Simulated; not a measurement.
# Cl3HSi: the cost of one run

All numbers below are computed with an electronic-structure code (RKS B3LYP/def2-SVP).

## (1) The structure to begin with

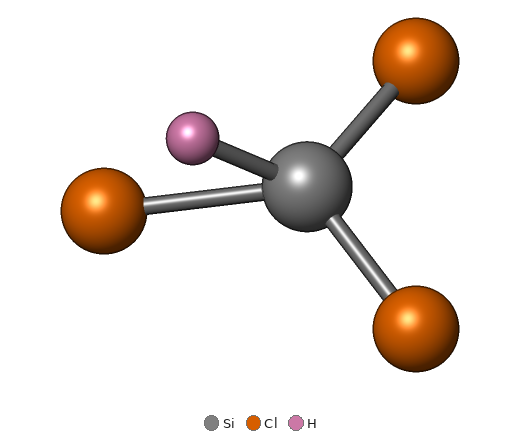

The starting structure, seen from a chosen angle (silicon grey, chlorine orange, hydrogen pink).

Coordinates:

```xyz
5

Si    0.0000    0.0000    0.0000
Cl    1.2713    0.0000    1.9526
H     1.6559    0.0000    0.1178
Cl   -1.0032    1.7381   -0.7093
Cl   -1.0032   -1.7381   -0.7093
```

## (2) Pulling towards end A

Springs on the bonds that form and break draw the guess towards this end; the thresholds are loose.

input.yaml

```yaml
crystal:
  periodic: [false, false, false]
  atoms:
    - { symbol: Si, position_ang: [0.0, 0.0, 0.0] }
    - { symbol: Cl, position_ang: [1.2713, 0.0, 1.9526] }
    - { symbol: H, position_ang: [1.6559, 0.0, 0.1178] }
    - { symbol: Cl, position_ang: [-1.0032, 1.7381, -0.7093] }
    - { symbol: Cl, position_ang: [-1.0032, -1.7381, -0.7093] }
basis:
  gaussian: { orbitals: def2-SVP }
hamiltonian:
  xc: b3lyp
relax:
  f_tol: 0.15
  max_steps: 25
  restrain:
    - { distance: [1, 2], at: 2.57, k: 30.0 }
    - { distance: [0, 1], at: 2.13, k: 30.0 }
    - { distance: [0, 2], at: 1.46, k: 30.0 }
```

The run is started by

```sh
$ dft run input.yaml --threads 1 --pin off --max-ram 2048MiB --backend cpu --events-out ev --progress --plain --runs-dir out
```

Q: Estimate wall time and peak memory on 1 thread of Arm Neoverse V1, shared host.

About 18 s, with a peak of 0.17 GiB.
